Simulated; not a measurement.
CH4Cl: molecular dynamics (part 4 of 5)

The same run, continued: CH4Cl, multiplicity 2; UKS B3LYP/def2-SVP. It belongs to a series of runs on one base structure; here: dynamics from the highest image of the converged band.

Geometry of the input (Å):
```
H  -0.2687  -0.7929  -0.3750
C  0.1985  0.5852  0.2758
Cl -0.6747  -1.9887  -0.9375
H  0.3360  1.1692  -0.6380
H  -0.6864  0.7943  0.8827
H  1.0954  0.2329  0.7920
```

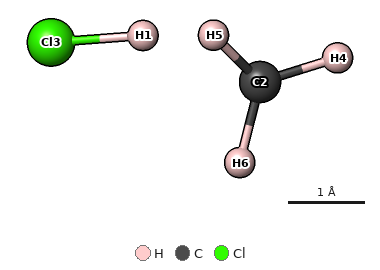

Figure 1. The geometry at step 121 of the log (ball-and-stick view, seen at a tilt; atoms are numbered from 1 in the order of the input).

Trajectory as extended XYZ, continued
```
6
Properties=species:S:1:pos:R:3:forces:R:3 step=86 time_fs=43.0 energy=-13618.76185 temperature=163.1
H    -0.3625   -0.8327   -0.8764    0.0231   0.0169   0.0417
C     0.2966    0.8416    0.3863   -0.8401   0.7140  -0.5181
Cl   -0.7056   -2.0845   -0.9671   -0.0297  -0.0673  -0.0536
H     0.4363    1.6784   -0.3275    0.3965  -0.5886   0.4256
H    -0.6885    0.7261    0.8118   -0.5663   0.1079   0.1612
H     1.0078    0.1453    0.7792    1.0165  -0.1829  -0.0568
6
Properties=species:S:1:pos:R:3:forces:R:3 step=88 time_fs=44.0 energy=-13618.77269 temperature=183.9
H    -0.3686   -0.8454   -0.8849    0.1096   0.3363   0.0601
C     0.2976    0.8472    0.3887   -0.6741   0.6522  -0.4776
Cl   -0.7064   -2.0869   -0.9682   -0.1163  -0.3862  -0.0723
H     0.4461    1.6886   -0.3161    0.3620  -0.5575   0.3937
H    -0.6868    0.7349    0.8147   -0.5779   0.0834   0.1704
H     1.0188    0.1571    0.7823    0.8967  -0.1282  -0.0742
6
Properties=species:S:1:pos:R:3:forces:R:3 step=89 time_fs=44.5 energy=-13618.78295 temperature=203.5
H    -0.3713   -0.8507   -0.8890    0.1460   0.4718   0.0673
C     0.2979    0.8502    0.3898   -0.5790   0.4875  -0.3477
Cl   -0.7068   -2.0881   -0.9688   -0.1525  -0.5211  -0.0792
H     0.4523    1.6917   -0.3090    0.3463  -0.4761   0.3259
H    -0.6881    0.7396    0.8167   -0.5083   0.0750   0.1478
H     1.0276    0.1625    0.7836    0.7475  -0.0371  -0.1141
6
Properties=species:S:1:pos:R:3:forces:R:3 step=91 time_fs=45.5 energy=-13618.80457 temperature=244.9
H    -0.3755   -0.8577   -0.8966    0.1889   0.6331   0.0753
C     0.2982    0.8564    0.3917   -0.3995  -0.0105   0.0550
Cl   -0.7077   -2.0907   -0.9699   -0.1944  -0.6797  -0.0851
H     0.4672    1.6946   -0.2925    0.3183  -0.2100   0.1139
H    -0.6940    0.7495    0.8217   -0.2543   0.0646   0.0609
H     1.0502    0.1732    0.7853    0.3410   0.2026  -0.2199
6
Properties=species:S:1:pos:R:3:forces:R:3 step=93 time_fs=46.5 energy=-13618.81773 temperature=270.3
H    -0.3780   -0.8588   -0.9036    0.1801   0.6000   0.0741
C     0.2981    0.8627    0.3937   -0.2567  -0.5468   0.4928
Cl   -0.7086   -2.0935   -0.9710   -0.1834  -0.6418  -0.0799
H     0.4852    1.6956   -0.2751    0.2870   0.1168  -0.1351
H    -0.7024    0.7601    0.8273    0.0641   0.0580  -0.0481
H     1.0760    0.1859    0.7849   -0.0911   0.4138  -0.3038
6
Properties=species:S:1:pos:R:3:forces:R:3 step=95 time_fs=47.5 energy=-13618.82141 temperature=277.7
H    -0.3788   -0.8542   -0.9098    0.1237   0.3846   0.0668
C     0.2979    0.8685    0.3961   -0.1359  -0.8987   0.7751
Cl   -0.7096   -2.0964   -0.9721   -0.1236  -0.4193  -0.0665
H     0.5058    1.6977   -0.2588    0.2308   0.3769  -0.3204
H    -0.7101    0.7712    0.8325    0.3375   0.0484  -0.1365
H     1.1010    0.2025    0.7817   -0.4325   0.5081  -0.3185
6
Properties=species:S:1:pos:R:3:forces:R:3 step=96 time_fs=48.0 energy=-13618.82188 temperature=278.7
H    -0.3787   -0.8504   -0.9126    0.0841   0.2322   0.0623
C     0.2977    0.8711    0.3975   -0.0713  -0.9530   0.8135
Cl   -0.7101   -2.0979   -0.9727   -0.0819  -0.2626  -0.0584
H     0.5171    1.7000   -0.2518    0.1842   0.4437  -0.3611
H    -0.7130    0.7769    0.8346    0.4312   0.0407  -0.1626
H     1.1121    0.2125    0.7789   -0.5463   0.4990  -0.2937
6
Properties=species:S:1:pos:R:3:forces:R:3 step=98 time_fs=49.0 energy=-13618.82297 temperature=280.7
H    -0.3780   -0.8415   -0.9179   -0.0010  -0.0973   0.0544
C     0.2973    0.8758    0.4008    0.0851  -0.7829   0.6558
Cl   -0.7111   -2.1010   -0.9739    0.0077   0.0764  -0.0429
H     0.5406    1.7077   -0.2403    0.0421   0.4179  -0.3187
H    -0.7154    0.7886    0.8377    0.5045   0.0182  -0.1675
H     1.1303    0.2361    0.7714   -0.6384   0.3678  -0.1811
6
Properties=species:S:1:pos:R:3:forces:R:3 step=100 time_fs=50.0 energy=-13618.82078 temperature=276.2
H    -0.3773   -0.8335   -0.9227   -0.0742  -0.3835   0.0496
C     0.2970    0.8800    0.4047    0.2763  -0.3025   0.2386
Cl   -0.7121   -2.1041   -0.9751    0.0852   0.3722  -0.0309
H     0.5646    1.7194   -0.2317   -0.1569   0.2180  -0.1497
H    -0.7130    0.8005    0.8392    0.4190  -0.0131  -0.1077
H     1.1425    0.2632    0.7621   -0.5494   0.1090   0.0000
6
Properties=species:S:1:pos:R:3:forces:R:3 step=102 time_fs=51.0 energy=-13618.80772 temperature=250.9
H    -0.3773   -0.8291   -0.9270   -0.1200  -0.5642   0.0478
C     0.2969    0.8838    0.4087    0.4731   0.3211  -0.2994
Cl   -0.7131   -2.1070   -0.9763    0.1344   0.5609  -0.0237
H     0.5870    1.7330   -0.2246   -0.3743  -0.0446   0.0549
H    -0.7068    0.8123    0.8397    0.2034  -0.0489   0.0031
H     1.1495    0.2912    0.7529   -0.3167  -0.2243   0.2173
6
Properties=species:S:1:pos:R:3:forces:R:3 step=104 time_fs=52.0 energy=-13618.78410 temperature=205.7
H    -0.3785   -0.8301   -0.9309   -0.1310  -0.6090   0.0482
C     0.2972    0.8880    0.4124    0.6450   0.8864  -0.7911
Cl   -0.7140   -2.1098   -0.9775    0.1474   0.6112  -0.0214
H     0.6059    1.7463   -0.2170   -0.5592  -0.2545   0.2078
H    -0.6986    0.8236    0.8403   -0.0707  -0.0831   0.1336
H     1.1535    0.3171    0.7458   -0.0316  -0.5510   0.4229
6
Properties=species:S:1:pos:R:3:forces:R:3 step=105 time_fs=52.5 energy=-13618.77204 temperature=182.6
H    -0.3795   -0.8327   -0.9326   -0.1227  -0.5775   0.0491
C     0.2975    0.8903    0.4141    0.7175   1.0909  -0.9713
Cl   -0.7145   -2.1112   -0.9781    0.1395   0.5812  -0.0219
H     0.6134    1.7522   -0.2125   -0.6260  -0.3151   0.2478
H    -0.6946    0.8290    0.8410   -0.1976  -0.0975   0.1925
H     1.1552    0.3283    0.7436    0.0893  -0.6821   0.5039
6
Properties=species:S:1:pos:R:3:forces:R:3 step=107 time_fs=53.5 energy=-13618.75752 temperature=154.8
H    -0.3824   -0.8420   -0.9358   -0.0798  -0.4107   0.0520
C     0.2987    0.8956    0.4169    0.8324   1.2665  -1.1290
Cl   -0.7154   -2.1138   -0.9793    0.0963   0.4155  -0.0258
H     0.6239    1.7615   -0.2017   -0.6916  -0.3251   0.2419
H    -0.6882    0.8390    0.8438   -0.3644  -0.1182   0.2691
H     1.1595    0.3455    0.7430    0.2070  -0.8280   0.5917
6
Properties=species:S:1:pos:R:3:forces:R:3 step=109 time_fs=54.5 energy=-13618.76114 temperature=161.5
H    -0.3861   -0.8552   -0.9384   -0.0076  -0.1297   0.0567
C     0.3004    0.9018    0.4187    0.8903   1.0983  -0.9782
Cl   -0.7163   -2.1162   -0.9805    0.0230   0.1339  -0.0327
H     0.6278    1.7679   -0.1887   -0.6586  -0.1849   0.1258
H    -0.6853    0.8479    0.8492   -0.3578  -0.1263   0.2657
H     1.1656    0.3549    0.7480    0.1107  -0.7913   0.5628
6
Properties=species:S:1:pos:R:3:forces:R:3 step=111 time_fs=55.5 energy=-13618.77419 temperature=186.3
H    -0.3898   -0.8695   -0.9405    0.0789   0.2065   0.0628
C     0.3029    0.9090    0.4198    0.8583   0.6453  -0.5618
Cl   -0.7171   -2.1186   -0.9817   -0.0648  -0.2032  -0.0412
H     0.6254    1.7725   -0.1745   -0.5368   0.0742  -0.0721
H    -0.6857    0.8556    0.8571   -0.1819  -0.1223   0.1813
H     1.1727    0.3568    0.7584   -0.1537  -0.6004   0.4310
6
Properties=species:S:1:pos:R:3:forces:R:3 step=112 time_fs=56.0 energy=-13618.77954 temperature=196.5
H    -0.3915   -0.8761   -0.9413    0.1202   0.3667   0.0660
C     0.3044    0.9128    0.4201    0.8036   0.3580  -0.2940
Cl   -0.7176   -2.1199   -0.9823   -0.1066  -0.3635  -0.0452
H     0.6222    1.7750   -0.1676   -0.4526   0.2258  -0.1846
H    -0.6866    0.8590    0.8617   -0.0541  -0.1167   0.1180
H     1.1759    0.3554    0.7652   -0.3106  -0.4702   0.3398
6
Properties=species:S:1:pos:R:3:forces:R:3 step=114 time_fs=57.0 energy=-13618.78462 temperature=206.6
H    -0.3938   -0.8864   -0.9425    0.1812   0.6031   0.0710
C     0.3079    0.9206    0.4207    0.6344  -0.2095   0.2470
Cl   -0.7185   -2.1224   -0.9836   -0.1680  -0.5989  -0.0508
H     0.6128    1.7818   -0.1552   -0.2706   0.4996  -0.3852
H    -0.6886    0.8650    0.8717    0.2130  -0.1008  -0.0216
H     1.1796    0.3497    0.7810   -0.5900  -0.1935   0.1397
6
Properties=species:S:1:pos:R:3:forces:R:3 step=116 time_fs=58.0 energy=-13618.78921 temperature=215.8
H    -0.3944   -0.8911   -0.9430    0.1946   0.6559   0.0722
C     0.3119    0.9282    0.4214    0.4348  -0.5922   0.6450
Cl   -0.7194   -2.1251   -0.9848   -0.1808  -0.6486  -0.0509
H     0.6008    1.7933   -0.1465   -0.1179   0.6214  -0.4798
H    -0.6886    0.8700    0.8815    0.4121  -0.0824  -0.1415
H     1.1778    0.3421    0.7981   -0.7427   0.0459  -0.0450
6
Properties=species:S:1:pos:R:3:forces:R:3 step=118 time_fs=59.0 energy=-13618.80255 temperature=241.4
H    -0.3932   -0.8896   -0.9428    0.1542   0.5030   0.0685
C     0.3162    0.9353    0.4227    0.2528  -0.6496   0.7811
Cl   -0.7204   -2.1280   -0.9861   -0.1389  -0.4904  -0.0445
H     0.5876    1.8106   -0.1423   -0.0275   0.5033  -0.4162
H    -0.6847    0.8742    0.8899    0.4784  -0.0649  -0.2100
H     1.1689    0.3349    0.8149   -0.7190   0.1987  -0.1789
6
Properties=species:S:1:pos:R:3:forces:R:3 step=119 time_fs=59.5 energy=-13618.81157 temperature=258.6
H    -0.3920   -0.8869   -0.9424    0.1179   0.3658   0.0649
C     0.3185    0.9387    0.4236    0.1716  -0.5510   0.7442
Cl   -0.7209   -2.1294   -0.9867   -0.1016  -0.3498  -0.0390
H     0.5809    1.8211   -0.1418   -0.0036   0.3584  -0.3298
H    -0.6811    0.8761    0.8934    0.4538  -0.0571  -0.2203
H     1.1619    0.3319    0.8227   -0.6381   0.2337  -0.2199
6
Properties=species:S:1:pos:R:3:forces:R:3 step=121 time_fs=60.5 energy=-13618.82483 temperature=283.8
H    -0.3889   -0.8793   -0.9413    0.0298   0.0335   0.0555
C     0.3231    0.9451    0.4257    0.0155  -0.1661   0.5053
Cl   -0.7219   -2.1325   -0.9880   -0.0110  -0.0099  -0.0255
H     0.5674    1.8444   -0.1428    0.0244  -0.0316  -0.0960
H    -0.6707    0.8794    0.8989    0.2954  -0.0435  -0.1940
H     1.1435    0.3277    0.8367   -0.3543   0.2176  -0.2454
6
Properties=species:S:1:pos:R:3:forces:R:3 step=123 time_fs=61.5 energy=-13618.82037 temperature=275.2
H    -0.3854   -0.8714   -0.9396   -0.0561  -0.2881   0.0452
C     0.3277    0.9514    0.4283   -0.1488   0.3238   0.1511
Cl   -0.7230   -2.1355   -0.9893    0.0776   0.3196  -0.0110
H     0.5542    1.8674   -0.1447    0.0574  -0.4280   0.1386
H    -0.6576    0.8824    0.9025    0.0284  -0.0320  -0.1187
H     1.1218    0.3255    0.8484    0.0415   0.1047  -0.2053
6
Properties=species:S:1:pos:R:3:forces:R:3 step=125 time_fs=62.5 energy=-13618.79833 temperature=233.1
H    -0.3825   -0.8662   -0.9375   -0.1189  -0.5195   0.0359
C     0.3322    0.9580    0.4309   -0.3195   0.7335  -0.1728
Cl   -0.7240   -2.1385   -0.9906    0.1426   0.5578   0.0016
H     0.5416    1.8863   -0.1454    0.1173  -0.7024   0.2962
H    -0.6442    0.8850    0.9050   -0.2716  -0.0213  -0.0257
H     1.1006    0.3243    0.8581    0.4502  -0.0481  -0.1351
6
Properties=species:S:1:pos:R:3:forces:R:3 step=126 time_fs=63.0 energy=-13618.78527 temperature=208.1
H    -0.3815   -0.8653   -0.9363   -0.1377  -0.5866   0.0321
C     0.3343    0.9615    0.4322   -0.4006   0.8554  -0.2778
Cl   -0.7245   -2.1399   -0.9912    0.1620   0.6274   0.0063
H     0.5356    1.8934   -0.1447    0.1587  -0.7685   0.3313
H    -0.6383    0.8862    0.9061   -0.4030  -0.0157   0.0146
H     1.0913    0.3236    0.8624    0.6206  -0.1120  -0.1065
6
Properties=species:S:1:pos:R:3:forces:R:3 step=128 time_fs=64.0 energy=-13618.76646 temperature=172.0
H    -0.3804   -0.8679   -0.9337   -0.1461  -0.6107   0.0271
C     0.3384    0.9690    0.4347   -0.5418   0.8547  -0.3006
Cl   -0.7254   -2.1426   -0.9925    0.1709   0.6544   0.0115
H     0.5250    1.9020   -0.1410    0.2598  -0.7366   0.3023
H    -0.6296    0.8886    0.9085   -0.5686  -0.0025   0.0574
H     1.0775    0.3213    0.8704    0.8258  -0.1594  -0.0977
6
Properties=species:S:1:pos:R:3:forces:R:3 step=130 time_fs=65.0 energy=-13618.76313 temperature=165.3
H    -0.3807   -0.8762   -0.9309   -0.1149  -0.4867   0.0271
C     0.3420    0.9772    0.4369   -0.6539   0.4967  -0.0401
Cl   -0.7264   -2.1452   -0.9938    0.1389   0.5307   0.0099
H     0.5169    1.9037   -0.1345    0.3749  -0.4921   0.1460
H    -0.6263    0.8909    0.9114   -0.5597   0.0152   0.0316
H     1.0716    0.3175    0.8773    0.8147  -0.0638  -0.1745
6
Properties=species:S:1:pos:R:3:forces:R:3 step=132 time_fs=66.0 energy=-13618.76659 temperature=171.5
H    -0.3820   -0.8891   -0.9277   -0.0481  -0.2333   0.0335
C     0.3451    0.9857    0.4390   -0.7480  -0.1291   0.4342
Cl   -0.7272   -2.1476   -0.9951    0.0705   0.2755   0.0004
H     0.5123    1.9008   -0.1266    0.4858  -0.0960  -0.0998
H    -0.6282    0.8934    0.9145   -0.3885   0.0378  -0.0549
H     1.0733    0.3132    0.8826    0.6283   0.1451  -0.3134
6
Properties=species:S:1:pos:R:3:forces:R:3 step=133 time_fs=66.5 energy=-13618.76665 temperature=171.6
H    -0.3829   -0.8966   -0.9261   -0.0049  -0.0720   0.0392
C     0.3464    0.9900    0.4402   -0.7887  -0.4750   0.6973
Cl   -0.7277   -2.1487   -0.9958    0.0264   0.1130  -0.0070
H     0.5117    1.8988   -0.1229    0.5318   0.1188  -0.2317
H    -0.6307    0.8948    0.9159   -0.2647   0.0500  -0.1103
H     1.0765    0.3115    0.8842    0.5001   0.2653  -0.3876
6
Properties=species:S:1:pos:R:3:forces:R:3 step=135 time_fs=67.5 energy=-13618.76265 temperature=164.3
H    -0.3846   -0.9116   -0.9224    0.0883   0.2704   0.0544
C     0.3486    0.9982    0.4431   -0.8423  -1.0540   1.1358
Cl   -0.7285   -2.1510   -0.9971   -0.0685  -0.2317  -0.0253
H     0.5144    1.8960   -0.1174    0.5854   0.4659  -0.4425
H    -0.6372    0.8979    0.9179   -0.0023   0.0729  -0.2166
H     1.0862    0.3102    0.8844    0.2395   0.4765  -0.5057
6
Properties=species:S:1:pos:R:3:forces:R:3 step=137 time_fs=68.5 energy=-13618.76376 temperature=166.8
H    -0.3855   -0.9240   -0.9182    0.1659   0.5505   0.0702
C     0.3501    1.0056    0.4468   -0.8261  -1.2769   1.2995
Cl   -0.7294   -2.1534   -0.9984   -0.1473  -0.5131  -0.0433
H     0.5227    1.8975   -0.1160    0.5630   0.5626  -0.4938
H    -0.6438    0.9017    0.9178    0.2067   0.0878  -0.2848
H     1.0983    0.3133    0.8798    0.0378   0.5891  -0.5478
6
Properties=species:S:1:pos:R:3:forces:R:3 step=139 time_fs=69.5 energy=-13618.78053 temperature=199.0
H    -0.3848   -0.9313   -0.9134    0.1988   0.6652   0.0788
C     0.3510    1.0119    0.4516   -0.7114  -1.0530   1.1120
Cl   -0.7303   -2.1559   -0.9997   -0.1805  -0.6274  -0.0530
H     0.5363    1.9042   -0.1192    0.4513   0.3583  -0.3494
H    -0.6485    0.9063    0.9150    0.3044   0.0883  -0.2912
H     1.1108    0.3220    0.8701   -0.0626   0.5686  -0.4973
6
Properties=species:S:1:pos:R:3:forces:R:3 step=140 time_fs=70.0 energy=-13618.79334 temperature=223.5
H    -0.3838   -0.9326   -0.9107    0.1929   0.6423   0.0784
C     0.3512    1.0148    0.4544   -0.6171  -0.8041   0.9051
Cl   -0.7308   -2.1573   -1.0003   -0.1744  -0.6036  -0.0527
H     0.5448    1.9090   -0.1222    0.3662   0.1749  -0.2219
H    -0.6498    0.9090    0.9125    0.3039   0.0821  -0.2693
H     1.1169    0.3285    0.8634   -0.0715   0.5084  -0.4396
6
Properties=species:S:1:pos:R:3:forces:R:3 step=142 time_fs=71.0 energy=-13618.81721 temperature=269.2
H    -0.3804   -0.9308   -0.9047    0.1388   0.4476   0.0666
C     0.3512    1.0200    0.4603   -0.3713  -0.1686   0.3602
Cl   -0.7318   -2.1600   -1.0017   -0.1195  -0.4060  -0.0401
H     0.5642    1.9194   -0.1294    0.1606  -0.2365   0.0702
H    -0.6503    0.9148    0.9058    0.2094   0.0567  -0.1811
H     1.1286    0.3448    0.8470   -0.0180   0.3069  -0.2757
6
Properties=species:S:1:pos:R:3:forces:R:3 step=144 time_fs=72.0 energy=-13618.82688 temperature=287.8
H    -0.3756   -0.9247   -0.8981    0.0474   0.1259   0.0428
C     0.3510    1.0252    0.4666   -0.0803   0.4577  -0.2131
Cl   -0.7328   -2.1629   -1.0030   -0.0267  -0.0804  -0.0149
H     0.5851    1.9276   -0.1360   -0.0547  -0.5640   0.3185
H    -0.6488    0.9212    0.8973    0.0240   0.0171  -0.0537
H     1.1401    0.3640    0.8280    0.0903   0.0437  -0.0796
6
Properties=species:S:1:pos:R:3:forces:R:3 step=146 time_fs=73.0 energy=-13618.82076 temperature=276.3
H    -0.3705   -0.9175   -0.8911   -0.0507  -0.2133   0.0141
C     0.3506    1.0307    0.4727    0.2188   0.8899  -0.6608
Cl   -0.7338   -2.1658   -1.0043    0.0729   0.2628   0.0156
H     0.6055    1.9305   -0.1396   -0.2400  -0.7020   0.4486
H    -0.6472    0.9278    0.8884   -0.1815  -0.0291   0.0778
H     1.1525    0.3836    0.8082    0.1805  -0.2084   0.1047
6
Properties=species:S:1:pos:R:3:forces:R:3 step=147 time_fs=73.5 energy=-13618.81475 temperature=264.9
H    -0.3680   -0.9144   -0.8876   -0.0935  -0.3592   0.0004
C     0.3505    1.0337    0.4756    0.3589   0.9946  -0.8018
Cl   -0.7343   -2.1672   -1.0050    0.1164   0.4106   0.0302
H     0.6150    1.9294   -0.1398   -0.3118  -0.6867   0.4582
H    -0.6468    0.9310    0.8841   -0.2637  -0.0514   0.1326
H     1.1593    0.3929    0.7986    0.1938  -0.3079   0.1805
6
Properties=species:S:1:pos:R:3:forces:R:3 step=149 time_fs=74.5 energy=-13618.80337 temperature=243.0
H    -0.3638   -0.9112   -0.8805   -0.1548  -0.5640  -0.0218
C     0.3506    1.0403    0.4808    0.5891   0.9487  -0.8811
Cl   -0.7353   -2.1700   -1.0063    0.1785   0.6178   0.0533
H     0.6315    1.9226   -0.1371   -0.4007  -0.4891   0.3623
H    -0.6482    0.9369    0.8766   -0.3363  -0.0879   0.1996
H     1.1742    0.4089    0.7808    0.1242  -0.4255   0.2878
6
Properties=species:S:1:pos:R:3:forces:R:3 step=151 time_fs=75.5 energy=-13618.79442 temperature=225.5
H    -0.3611   -0.9133   -0.8736   -0.1748  -0.6254  -0.0327
C     0.3511    1.0476    0.4853    0.7114   0.5895  -0.6989
Cl   -0.7362   -2.1726   -1.0077    0.1985   0.6798   0.0640
H     0.6442    1.9112   -0.1310   -0.4099  -0.1035   0.1291
H    -0.6528    0.9421    0.8709   -0.2563  -0.1071   0.1995
H     1.1902    0.4209    0.7657   -0.0690  -0.4333   0.3389
6
Properties=species:S:1:pos:R:3:forces:R:3 step=153 time_fs=76.5 energy=-13618.78250 temperature=202.3
H    -0.3600   -0.9212   -0.8670   -0.1495  -0.5338  -0.0286
C     0.3521    1.0554    0.4893    0.7065   0.0424  -0.3432
Cl   -0.7371   -2.1750   -1.0090    0.1724   0.5867   0.0585
H     0.6531    1.8989   -0.1237   -0.3524   0.3774  -0.1836
H    -0.6597    0.9462    0.8672   -0.0508  -0.1072   0.1450
H     1.2056    0.4289    0.7539   -0.3262  -0.3656   0.3519
6
Properties=species:S:1:pos:R:3:forces:R:3 step=154 time_fs=77.0 energy=-13618.77440 temperature=186.8
H    -0.3600   -0.9272   -0.8638   -0.1204  -0.4338  -0.0203
C     0.3529    1.0594    0.4912    0.6672  -0.2366  -0.1496
Cl   -0.7375   -2.1761   -1.0096    0.1427   0.4855   0.0492
H     0.6562    1.8938   -0.1205   -0.3120   0.6056  -0.3368
H    -0.6635    0.9479    0.8659    0.0743  -0.1015   0.1071
H     1.2122    0.4315    0.7492   -0.4519  -0.3192   0.3504
```

The B3LYP/def2-SVP dynamics run behind this (6 atoms in its input) needed 11 min (wall time) on one thread of Intel Xeon at 2.5 GHz (Skylake/Cascade Lake), with a peak memory of 0.12 GiB. The command was `dft run input.yaml --threads 1 --pin off --max-ram 2048MiB --backend cpu --events-out ev --progress --plain --runs-dir out`. The host was shared with other jobs. The program was a development build.
